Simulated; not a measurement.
# AlH₅Sn with the probe Na+: a probe moved round a molecule

A grid of calculations on AlH₅Sn (SMILES [AlH2][SnH3]) with the probe Na+, to see where the energy is lowest and how it rises around there.

Method: RKS B3LYP-D4/def2-TZVP; program: unnamed code.

**1. The system as given**

SMILES `[AlH2][SnH3]`, 7 atoms, charge 0, spin multiplicity 1.

Atoms are counted from 1 here; the program's logs count them from 0.

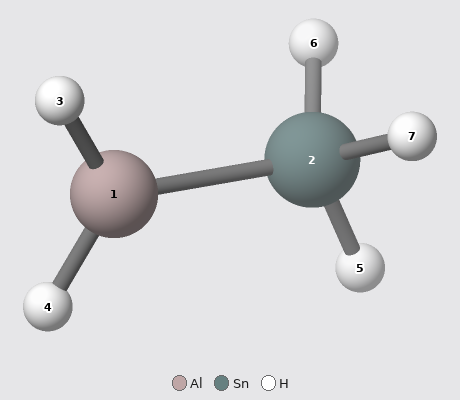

As it starts; aluminium light grey, tin teal, hydrogen white; atoms are numbered from 1 in the order of the file.

As a file:

```mol
AlH5Sn
  3D, bonds by distance, orders not assigned

  7  6  0  0  0  0  0  0  0  0999 V2000
   -0.4597   -1.5086    0.0775 Al  0  0
    0.3064    1.0431   -0.0764 Sn  0  0
   -0.0930   -2.3685    1.3805 H   0  0
   -1.2830   -2.2021   -1.1106 H   0  0
   -0.1641    1.8445   -1.5381 H   0  0
   -0.3365    1.9875    1.2291 H   0  0
    2.0299    1.2041    0.0379 H   0  0
  1  2  8  0
  1  3  8  0
  1  4  8  0
  2  5  8  0
  2  6  8  0
  2  7  8  0
M  END
```

This geometry comes from a loose relaxation at PBE in a small basis, which is not shown.

**2. Geometry optimisation**

File input.yaml:

```yaml
crystal:
  periodic: [false, false, false]
  atoms:
    - { symbol: Al, position_ang: [-0.459738, -1.508635, 0.077502] }
    - { symbol: Sn, position_ang: [0.306361, 1.04308, -0.076369] }
    - { symbol: H, position_ang: [-0.092959, -2.368488, 1.380486] }
    - { symbol: H, position_ang: [-1.282993, -2.202059, -1.110577] }
    - { symbol: H, position_ang: [-0.164065, 1.844469, -1.538064] }
    - { symbol: H, position_ang: [-0.336491, 1.987498, 1.229122] }
    - { symbol: H, position_ang: [2.029885, 1.204134, 0.03792] }
basis:
  gaussian: { orbitals: def2-TZVP }
hamiltonian:
  xc: { name: B3LYP }
  dispersion: d4
output:
  forces: true
relax:
  f_tol: 0.003
  max_steps: 120
```

On the command line:

```console
$ dft run input.yaml --threads 1 --pin off --max-ram 2560MiB --backend cpu --events-out ev --progress --plain --runs-dir out
```

Output, shortened:

```text
Warning: RAYON_NUM_THREADS=1 ignored (pool sized by the plan → 1); use --threads N
[...]
Functional definition: B3LYP
[...]
911 factors; their error is unknown
[...]
mean field -12511.99272793 eV, -459.8072518183 hartree, gradient 6.6e-6 eV, S^2 0.000000; 0 other end points of the search recorded, 0 dependent functions left out
[...]
reference -12511.99304144 eV, -459.8072633393 hartree; 20, 20 occupied and 97, 97 virtual orbitals, 911 factors
relax step   1: F+E_penalty+E_count = -12512.16906479 eV  Δ(F+E_penalty+E_count) = +0.000e0 eV  max|allowed force component| = 2.601e-1 eV/Å  Δτ_max = 0.0000 Å  (25 SCF iters, accepted)
[...]
relax step   5: F+E_penalty+E_count = -12512.17995549 eV  Δ(F+E_penalty+E_count) = +6.695e-6 eV  max|allowed force component| = 3.949e-3 eV/Å  Δτ_max = 0.0033 Å  (21 SCF iters, rejected (line search))
[...]
relax step   6: F+E_penalty+E_count = -12512.17996412 eV  Δ(F+E_penalty+E_count) = -1.933e-6 eV  max|allowed force component| = 7.540e-4 eV/Å  Δτ_max = 0.0013 Å  (18 SCF iters, accepted)
911 factors; their error is unknown
mean field -12512.00295722 eV, -459.8076277375 hartree, gradient 5.6e-5 eV, S^2 0.000000; 1 other end points of the search recorded, 0 dependent functions left out
[...]
reference -12512.00327032 eV, -459.8076392437 hartree; 20, 20 occupied and 97, 97 virtual orbitals, 911 factors
Total energy: -12512.18027722 eV, -459.8141441274 hartree
Atom 0 at    -0.459833    -1.510267     0.078963 Å, force     0.000117     0.000292     0.000085 eV/Å
Atom 1 at     0.307789     1.039790    -0.071639 Å, force     0.000463     0.000754     0.000477 eV/Å
Atom 2 at    -0.099468    -2.361416     1.362727 Å, force    -0.000100    -0.000297    -0.000038 eV/Å
Atom 3 at    -1.271584    -2.187401    -1.097474 Å, force    -0.000146    -0.000206    -0.000182 eV/Å
Atom 4 at    -0.161541     1.828627    -1.522708 Å, force    -0.000221    -0.000370    -0.000212 eV/Å
Atom 5 at    -0.330745     1.983470     1.215557 Å, force     0.000091    -0.000124    -0.000139 eV/Å
Atom 6 at     2.015381     1.207195     0.034593 Å, force    -0.000204    -0.000049     0.000009 eV/Å
Dipole moment:    -0.054856    -0.168395     0.001766 e Å
```

Wall time 12 s (1 thread of Intel Xeon 6975P-C (Granite Rapids), shared host); peak memory 0.22 GiB.

Relaxation path:

```
step  energy from step 1 (eV)  largest force component (eV/Å)
   1                   0.0000                          0.2601
   2                  -0.0087                          0.1259
   3                  -0.0108                          0.0248
   4                  -0.0109                          0.0018
   5                  -0.0109                          0.0039
   6                  -0.0109                          0.0008
```

Distances of close pairs at the start and the end, largest changes first:

```
   bond  before (Å)  after (Å)  change (Å)
 Al1–H3       1.604      1.582      -0.022
 Al1–H4       1.603      1.582      -0.022
 Sn2–H6       1.735      1.719      -0.016
 Sn2–H7       1.735      1.719      -0.016
 Sn2–H5       1.732      1.717      -0.015
Al1–Sn2       2.669      2.667      -0.001
```

**3. Setting up the map**

The probe is moved over the molecule's main plane (x and y are the axes of that plane, centred on the molecule).

- x of the probe's Na atom: 13 values from −5.76 to 5.76 Å
- y of the probe's Na atom: 11 values from −4.80 to 4.80 Å

Nothing else is relaxed (molecule and probe rigid). Energies count from molecule and probe far apart, each relaxed in its own basis (no counterpoise correction). Points are written as (first, second).

The probe Na+ moves over a plane: the molecule's main plane. The molecule is turned into the frame of its main axes, as the inputs below show.

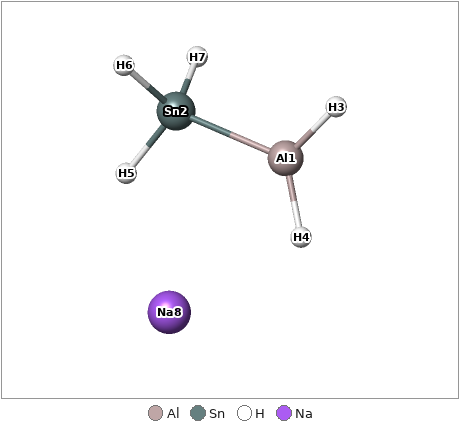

The geometry at (0.00 Å, −3.84 Å).

Of the runs on the grid, 3 are shown in the steps below; the others differ only in the two coordinates.

**4. Grid point (−3.84 Å, −2.88 Å)**

File input.yaml:

```yaml
crystal:
  periodic: [false, false, false]
  atoms:
    - { symbol: Al, position_ang: [1.580662, -0.009811, 8.7e-05] }
    - { symbol: Sn, position_ang: [-1.08668, -0.012571, 7.8e-05] }
    - { symbol: H, position_ang: [2.361737, 1.365793, 2.7e-05] }
    - { symbol: H, position_ang: [2.39661, -1.364685, 4.4e-05] }
    - { symbol: H, position_ang: [-1.786073, -1.58068, 0.004212] }
    - { symbol: H, position_ang: [-1.733278, 0.804718, 1.367222] }
    - { symbol: H, position_ang: [-1.732978, 0.797235, -1.371671] }
    - { symbol: Na, position_ang: [-3.84, -2.88, 0.0] }
total_charge: 1
basis:
  gaussian: { orbitals: def2-TZVP }
hamiltonian:
  xc: { name: B3LYP }
  dispersion: d4
output:
  forces: true
```

On the command line:

```console
$ dft run input.yaml --threads 1 --pin off --max-ram 2560MiB --backend cpu --events-out ev --progress --plain --runs-dir out
```

Output, shortened:

```text
Warning: RAYON_NUM_THREADS=1 ignored (pool sized by the plan → 1); use --threads N
[...]
Functional definition: B3LYP
[...]
1188 factors; their error is unknown
[...]
mean field -16923.35234430 eV, -621.9217275928 hartree, gradient 1.8e-5 eV, S^2 0.000000; 0 other end points of the search recorded, 0 dependent functions left out
[...]
reference -16923.35270936 eV, -621.9217410087 hartree; 25, 25 occupied and 124, 124 virtual orbitals, 1188 factors
Total energy: -16923.63740537 eV, -621.9322033938 hartree
Atom 0 at     1.580662    -0.009811     0.000087 Å, force     0.580316    -0.100286     0.000278 eV/Å
Atom 1 at    -1.086680    -0.012571     0.000078 Å, force     0.463599     0.949108    -0.001475 eV/Å
Atom 2 at     2.361737     1.365793     0.000027 Å, force    -0.257638    -0.023552    -0.000076 eV/Å
Atom 3 at     2.396610    -1.364685     0.000044 Å, force    -0.197203     0.004226    -0.000018 eV/Å
Atom 4 at    -1.786073    -1.580680     0.004212 Å, force    -0.380168    -0.528695     0.000826 eV/Å
Atom 5 at    -1.733278     0.804718     1.367222 Å, force    -0.134339    -0.176971    -0.028265 eV/Å
Atom 6 at    -1.732978     0.797235    -1.371671 Å, force    -0.134420    -0.176621     0.028555 eV/Å
Atom 7 at    -3.840000    -2.880000     0.000000 Å, force     0.059852     0.052790     0.000175 eV/Å
Dipole moment:    -2.076156    -1.998483    -0.000205 e Å
```

Wall time 4.1 s (1 thread of Intel Xeon 6975P-C (Granite Rapids), shared host); peak memory 0.34 GiB.

On the map this point reads −0.695 eV.

**5. Point (0.00 Å, −3.84 Å)**

input.yaml, as its differences from that of step 4:

```diff
@@ -10,3 +10,3 @@
     - { symbol: H, position_ang: [-1.732978, 0.797235, -1.371671] }
-    - { symbol: Na, position_ang: [-3.84, -2.88, 0.0] }
+    - { symbol: Na, position_ang: [0.0, -3.84, 0.0] }
 total_charge: 1
```

On the command line:

```console
$ dft run input.yaml --threads 1 --pin off --max-ram 2560MiB --backend cpu --events-out ev --progress --plain --runs-dir out
```

Output, shortened:

```text
Warning: RAYON_NUM_THREADS=1 ignored (pool sized by the plan → 1); use --threads N
[...]
Functional definition: B3LYP
[...]
1188 factors; their error is unknown
[...]
mean field -16923.16826227 eV, -621.9149627031 hartree, gradient 1.8e-5 eV, S^2 0.000000; 0 other end points of the search recorded, 0 dependent functions left out
[...]
reference -16923.16860870 eV, -621.9149754341 hartree; 25, 25 occupied and 124, 124 virtual orbitals, 1188 factors
Total energy: -16923.51985095 eV, -621.9278833487 hartree
Atom 0 at     1.580662    -0.009811     0.000087 Å, force     0.209339     0.421545     0.000162 eV/Å
Atom 1 at    -1.086680    -0.012571     0.000078 Å, force     0.003185     0.713082    -0.001502 eV/Å
Atom 2 at     2.361737     1.365793     0.000027 Å, force    -0.106035    -0.163275    -0.000048 eV/Å
Atom 3 at     2.396610    -1.364685     0.000044 Å, force    -0.117927    -0.328729    -0.000053 eV/Å
Atom 4 at    -1.786073    -1.580680     0.004212 Å, force    -0.012261    -0.567872     0.000308 eV/Å
Atom 5 at    -1.733278     0.804718     1.367222 Å, force     0.051006    -0.197243    -0.056625 eV/Å
Atom 6 at    -1.732978     0.797235    -1.371671 Å, force     0.050769    -0.196547     0.057236 eV/Å
Atom 7 at     0.000000    -3.840000     0.000000 Å, force    -0.078076     0.319038     0.000520 eV/Å
Dipole moment:     0.607766    -2.646998    -0.000105 e Å
```

Wall time 4.1 s (1 thread of Intel Xeon 6975P-C (Granite Rapids), shared host); peak memory 0.34 GiB.

That is −0.577 eV from the zero.

**6. Point (−1.92 Å, 4.80 Å)**

input.yaml, as its differences from that of step 5:

```diff
@@ -10,3 +10,3 @@
     - { symbol: H, position_ang: [-1.732978, 0.797235, -1.371671] }
-    - { symbol: Na, position_ang: [0.0, -3.84, 0.0] }
+    - { symbol: Na, position_ang: [-1.92, 4.8, 0.0] }
 total_charge: 1
```

On the command line:

```console
$ dft run input.yaml --threads 1 --pin off --max-ram 2560MiB --backend cpu --events-out ev --progress --plain --runs-dir out
```

Output, shortened:

```text
Warning: RAYON_NUM_THREADS=1 ignored (pool sized by the plan → 1); use --threads N
[...]
Functional definition: B3LYP
[...]
1188 factors; their error is unknown
[...]
mean field -16922.91914806 eV, -621.9058079247 hartree, gradient 6.5e-5 eV, S^2 0.000000; 0 other end points of the search recorded, 0 dependent functions left out
[...]
reference -16922.91951486 eV, -621.9058214043 hartree; 25, 25 occupied and 124, 124 virtual orbitals, 1188 factors
Total energy: -16923.16693046 eV, -621.9149137598 hartree
Atom 0 at     1.580662    -0.009811     0.000087 Å, force     0.283636    -0.159705     0.000202 eV/Å
Atom 1 at    -1.086680    -0.012571     0.000078 Å, force     0.120711    -0.375494    -0.001168 eV/Å
Atom 2 at     2.361737     1.365793     0.000027 Å, force    -0.103921     0.087946    -0.000037 eV/Å
Atom 3 at     2.396610    -1.364685     0.000044 Å, force    -0.120389     0.073472    -0.000059 eV/Å
Atom 4 at    -1.786073    -1.580680     0.004212 Å, force    -0.012957     0.150931     0.000105 eV/Å
Atom 5 at    -1.733278     0.804718     1.367222 Å, force    -0.085411     0.201793     0.047153 eV/Å
Atom 6 at    -1.732978     0.797235    -1.371671 Å, force    -0.084740     0.199793    -0.046560 eV/Å
Atom 7 at    -1.920000     4.800000     0.000000 Å, force     0.003070    -0.178735     0.000363 eV/Å
Dipole moment:    -0.869959     3.780020    -0.000189 e Å
```

Wall time 4 s (1 thread of Intel Xeon 6975P-C (Granite Rapids), shared host); peak memory 0.34 GiB.

Energy on the map's scale: −0.224 eV.

**7. Energy over the grid**

103 points were computed, and 40 have no value (skipped by design, atoms too close, or no result). Energies in eV, from molecule and probe far apart, each relaxed in its own basis (no counterpoise correction):

```
y of the probe's Na atom (Å) ↓, x of the probe's Na atom (Å) →   −5.76   −4.80   −3.84   −2.88   −1.92   −0.96    0.00    0.96    1.92    2.88    3.84    4.80    5.76
                                                          4.80  −0.090  −0.124  −0.167  −0.207  −0.224  −0.218  −0.216  −0.239  −0.267  −0.258  −0.200  −0.128  −0.071
                                                          3.84  −0.133  −0.209  −0.319  −0.426  −0.465  −0.437  −0.430  −0.501  −0.579  −0.573  −0.442  −0.260  −0.128
                                                          2.88  −0.192  −0.339  −0.558  −0.636  −0.560  −0.424  −0.430  −0.451   0.042  −0.157  −0.608  −0.453  −0.207
                                                          1.92  −0.255  −0.481  −0.669  −0.333       –       –       –       –       –       –  −0.013  −0.588  −0.279
                                                          0.96  −0.301  −0.566  −0.624       –       –       –       –       –       –       –       –  −0.527  −0.311
                                                          0.00  −0.317  −0.581  −0.525       –       –       –       –       –       –       –       –  −0.508  −0.316
                                                         −0.96  −0.307  −0.582  −0.591       –       –       –       –       –       –       –       –  −0.528  −0.316
                                                         −1.92  −0.271  −0.532  −0.673       –       –       –       –       –       –       –       –  −0.592  −0.285
                                                         −2.88  −0.214  −0.411  −0.695  −0.431       –       –  −0.548  −0.515   0.014  −0.127  −0.605  −0.460  −0.211
                                                         −3.84  −0.154  −0.267  −0.453  −0.641  −0.624  −0.616  −0.577  −0.555  −0.591  −0.575  −0.445  −0.263  −0.130
                                                         −4.80  −0.104  −0.158  −0.238  −0.323  −0.365  −0.341  −0.291  −0.271  −0.277  −0.260  −0.201  −0.128  −0.071
```

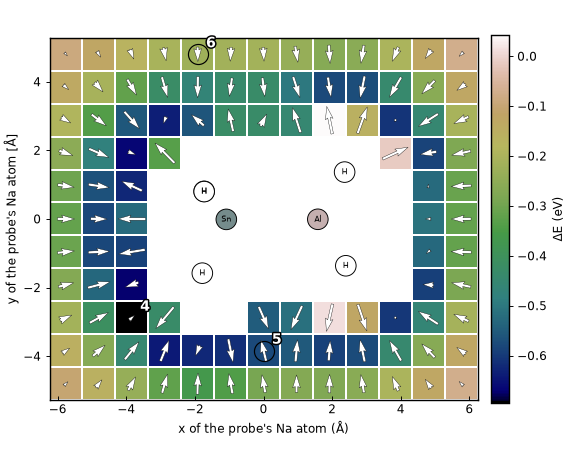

The map; numbers mark the steps of this session that print a point's run. The picture shows one coloured cell a grid point, arrows along the force (downhill), longer where it is stronger, labelled circles for the molecule's atoms, projected on the plane, blanks where no value was computed.

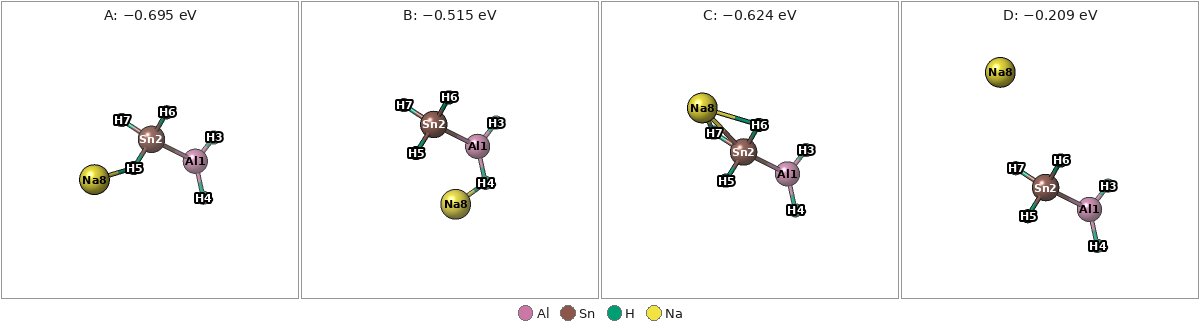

Structures on the grid, at one scale: A at (−3.84 Å, −2.88 Å); B at (0.96 Å, −2.88 Å); C at (−3.84 Å, 0.96 Å); D at (−4.80 Å, 3.84 Å).

On the same grid, charge on the probe (e):

| y of the probe's Na atom (Å) ↓, x of the probe's Na atom (Å) → | −5.76 | −4.80 | −3.84 | −2.88 | −1.92 | −0.96 | 0.00 | 0.96 | 1.92 | 2.88 | 3.84 | 4.80 | 5.76 |
| --- | --- | --- | --- | --- | --- | --- | --- | --- | --- | --- | --- | --- | --- |
| 4.80 | 1.00 | 0.99 | 0.99 | 0.98 | 0.98 | 0.98 | 0.98 | 0.98 | 0.97 | 0.97 | 0.98 | 0.99 | 0.99 |
| 3.84 | 0.99 | 0.98 | 0.96 | 0.94 | 0.92 | 0.92 | 0.93 | 0.90 | 0.87 | 0.89 | 0.93 | 0.96 | 0.99 |
| 2.88 | 0.99 | 0.96 | 0.90 | 0.80 | 0.73 | 0.75 | 0.73 | 0.69 | 0.88 | 0.90 | 0.83 | 0.92 | 0.97 |
| 1.92 | 0.98 | 0.92 | 0.78 | 0.74 | – | – | – | – | – | – | 0.89 | 0.85 | 0.96 |
| 0.96 | 0.97 | 0.89 | 0.71 | – | – | – | – | – | – | – | – | 0.81 | 0.95 |
| 0.00 | 0.97 | 0.87 | 0.71 | – | – | – | – | – | – | – | – | 0.82 | 0.95 |
| −0.96 | 0.97 | 0.88 | 0.69 | – | – | – | – | – | – | – | – | 0.81 | 0.95 |
| −1.92 | 0.98 | 0.91 | 0.73 | – | – | – | – | – | – | – | – | 0.85 | 0.96 |
| −2.88 | 0.98 | 0.95 | 0.85 | 0.99 | – | – | 0.66 | 0.68 | 0.86 | 0.90 | 0.83 | 0.92 | 0.97 |
| −3.84 | 0.99 | 0.98 | 0.94 | 0.90 | 0.86 | 0.84 | 0.88 | 0.89 | 0.87 | 0.89 | 0.93 | 0.96 | 0.99 |
| −4.80 | 1.00 | 0.99 | 0.98 | 0.97 | 0.96 | 0.96 | 0.97 | 0.97 | 0.97 | 0.97 | 0.98 | 0.99 | 0.99 |

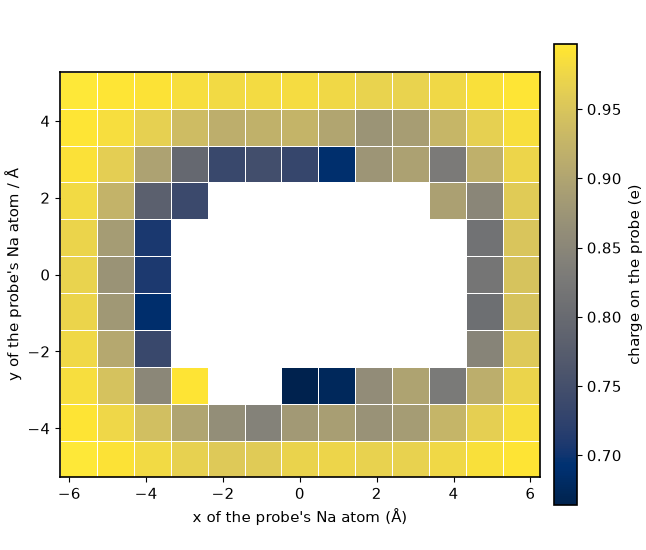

The charge on the probe over the grid. In the figure: one coloured cell a grid point, blanks where no value was computed.

**8. Results**

| quantity | value |
| --- | --- |
| lowest point | (−3.84 Å, −2.88 Å) [nearest 1 H at 2.43 Å], −0.695 eV |
| highest computed point (blank points may lie higher) | (1.92 Å, 2.88 Å), 0.737 eV above the lowest |
| charge on the probe (e) | 0.66 at (0.00 Å, −2.88 Å) to 1.00 at (−5.76 Å, 4.80 Å); 0.85 at the lowest point |
| time for the whole task | 7.4 min on 1 thread, shared host |

**Reading.** The lowest computed point is at (−3.84 Å, −2.88 Å) [nearest 1 H at 2.43 Å], −0.695 eV from molecule and probe far apart, each relaxed in its own basis (no counterpoise correction). The grid is coarse, so the lowest point of the scanned range may lie between grid points; coordinates that were held can hide deeper minima. The highest computed point, (1.92 Å, 2.88 Å) [nearest 1 H at 1.58 Å], lies 0.737 eV above the lowest. Between some neighbouring points the energy changes steeply, from close contacts of the rigid frames or a change of state; the map doesn't tell which. No counterpoise correction was made, so wells between separate parts tend to come out somewhat too deep.
